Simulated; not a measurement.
# C₂H₇AlBFO (SMILES [BH2][Al]([CH2]F)[O]C): what the fields show

Input file:

```
crystal:
  periodic: [false, false, false]
  atoms:
    - { symbol: B, position_ang: [-0.068, -2.3231, -0.6572] }
    - { symbol: Al, position_ang: [0.3134, -0.2809, -0.4098] }
    - { symbol: C, position_ang: [1.9754, 0.2662, 0.4749] }
    - { symbol: F, position_ang: [2.1404, 1.6534, 0.562] }
    - { symbol: O, position_ang: [-0.8819, 1.0062, -0.999] }
    - { symbol: C, position_ang: [-1.7846, 1.3243, 0.053] }
    - { symbol: H, position_ang: [-1.1003, -2.5974, -1.1847] }
    - { symbol: H, position_ang: [0.6826, -3.0829, -0.3] }
    - { symbol: H, position_ang: [2.0406, -0.1478, 1.5533] }
    - { symbol: H, position_ang: [2.8756, -0.1096, -0.0718] }
    - { symbol: H, position_ang: [-2.3926, 0.4135, 0.3576] }
    - { symbol: H, position_ang: [-2.4744, 2.0898, -0.2886] }
    - { symbol: H, position_ang: [-1.3058, 1.7535, 0.9251] }
basis:
  gaussian: { orbitals: "6-31G" }
hamiltonian:
  xc: r2scan
relax:
  f_tol: 0.015
  max_steps: 40
output:
  orbitals: {}
```

Launched as:

```sh
dft run input.yaml --threads 1 --pin off --max-ram 2048MiB --backend cpu --events-out ev --progress --plain --runs-dir out
```

The fields are those of the relaxed geometry.

These are results of an electronic-structure code, RKS r2SCAN/6-31G, not measurements.

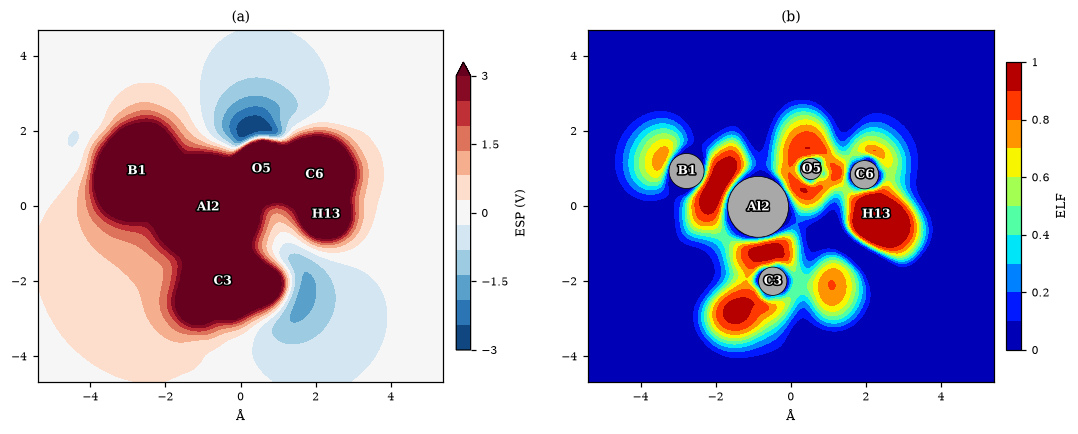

Figure 1. (a) electrostatic potential; (b) ELF on the plane of atoms O5, C6 and H13. Grey discs cover the atomic cores in the ELF map.

### Read the bonding off the picture.

The section cuts through B, Al, C, O and H sites. C–O (1.44 Å): the ELF peaks at about 0.85 between the atoms: a shared but strongly polarised pair. Al–O (1.73 Å): the ELF peaks at about 0.85 in the valence shell of O, 0.6 Å from its nucleus, and is about 0.35 at the midpoint. C–Al (2.02 Å): the ELF peaks at about 0.95 between the atoms: a shared but strongly polarised pair. Al–B (2.13 Å): the ELF peaks at about 1 between the atoms: localised, covalent bonding. C–H (1.10 Å): the ELF climbs to about 1 towards the hydrogen, as it does in any bond to H: a covalent bond by its length. The ELF also peaks beside F4 and O5, away from the bonds: lone-pair regions. In this plane, outside the dense part of the molecule, the potential is most negative (−2.9 V) near O5.

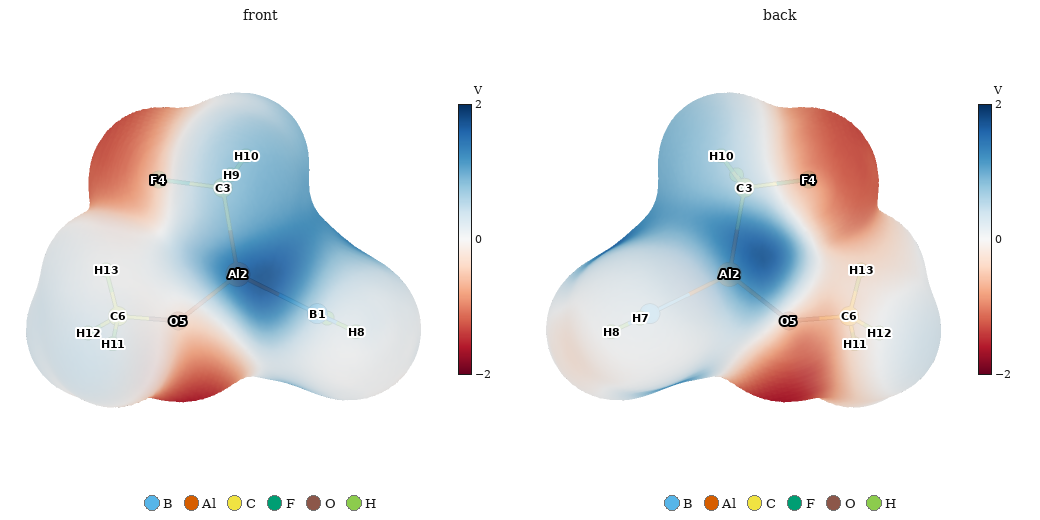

Figure 2. The electrostatic potential painted on the density surface at 0.001 e/bohr³, seen from the front and from behind; red is negative and blue positive.

### Which sites attract a positive test charge, and which a negative one?

A positive charge is drawn to the negative regions and a negative charge to the positive ones. The most negative region (about −1.6 V) lies over O5, the most positive (about +1.7 V) over Al2. O5 is a likely acceptor of a hydrogen bond.

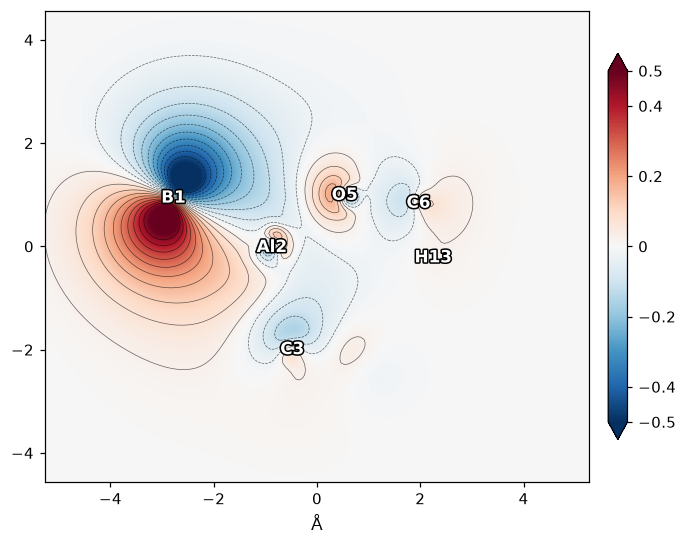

Figure 3. The LUMO on the plane of atoms Al2, O5 and C6 (values in Å⁻³ᐟ²; the overall sign is arbitrary).

### What is the character of this orbital?

Its weight (Hirshfeld) is mainly on B1 (about 65 %), Al2 (about 15 %), H8 (about 5 %) and H7 (about 5 %). Its energy is −3.02 eV.

Run time: the r2SCAN/6-31G relaxation behind this (13 atoms in its input) took 4.4 min of wall time on one thread of Arm Neoverse V2, with a peak memory of 0.22 GiB. The host was shared, so the time is rough. The program was a development build.
